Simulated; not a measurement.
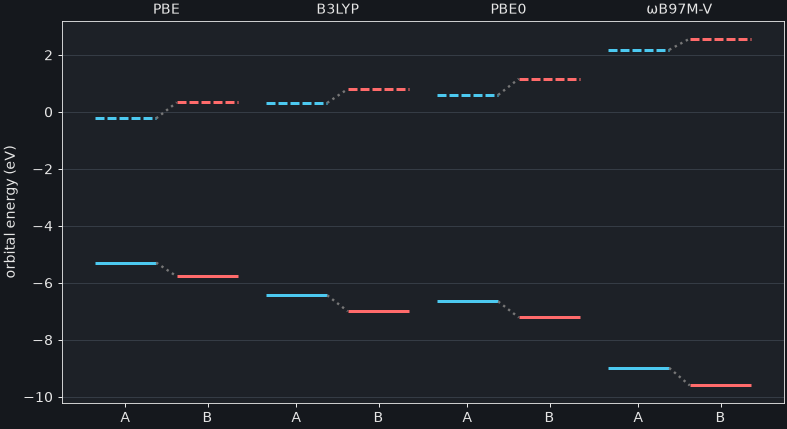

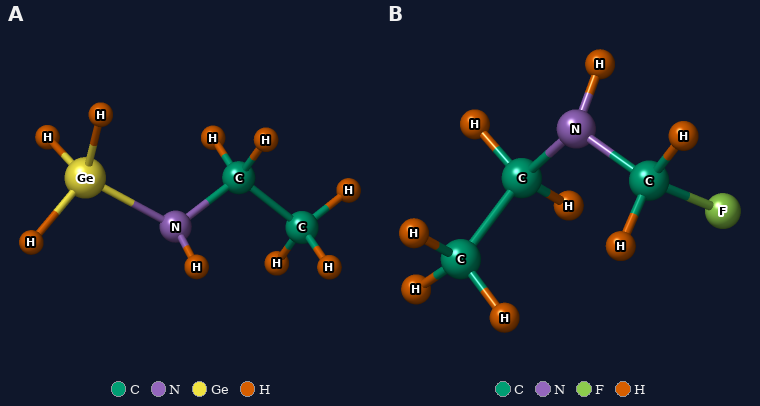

One change: A, C₂H₉GeN (SMILES CC[NH][GeH3]), becomes B, C₃H₈FN (SMILES CCNCF). GeH₃ on N is replaced by CH₂F (bound through C). HOMO (solid) and LUMO (dashed) computed in def2-TZVPP at PBE0-D4/def2-TZVP geometries, both minima by their frequencies, gas phase. Empty levels above zero depend strongly on the basis.

Question: What does the change do to HOMO and LUMO?

Answer: PBE: the HOMO falls by 0.48 eV, the LUMO rises by 0.56 eV, and the separation goes from 5.06 to 6.11 eV. B3LYP: the HOMO falls by 0.56 eV, the LUMO rises by 0.48 eV, and the separation goes from 6.76 to 7.80 eV. PBE0: the HOMO falls by 0.56 eV, the LUMO rises by 0.57 eV, and the separation goes from 7.25 to 8.38 eV. ωB97M-V: the HOMO falls by 0.61 eV, the LUMO rises by 0.39 eV, and the separation goes from 11.17 to 12.17 eV.

Question: Do the functionals agree on the effect?

Answer: They agree on the direction for both levels; the HOMO shift lies between −0.61 and −0.48 eV and the LUMO shift between 0.39 and 0.57 eV, while the separations themselves differ by up to 6.1 eV between functionals.

Known limits of this run: one conformer of each flexible molecule.
